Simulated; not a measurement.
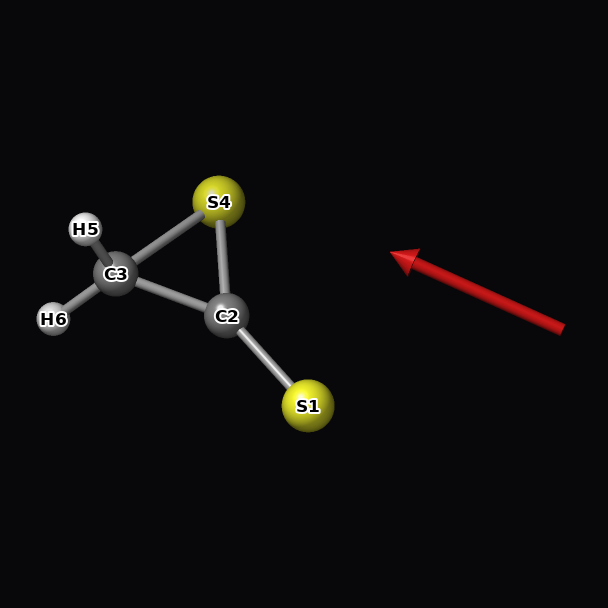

The arrow beside the molecule shows the direction of the dipole moment, from the negative to the positive end (its length means nothing). The computed structure is the end point of a PBE-D4/def2-SVP optimisation. No frequency run is at hand to confirm it as a minimum. Level of theory: RKS PBE-D4/def2-SVP.

**Estimate the dipole moment.**

2.16 D; it points from the side of S1 to the side of H5, H6 (the outermost atoms at the two ends).

Run time: a run of the calculation behind this (6 atoms in its input) took 11 s of wall time on 2 threads of Intel Xeon Platinum 8259CL. The host was shared, and the program was a development build.
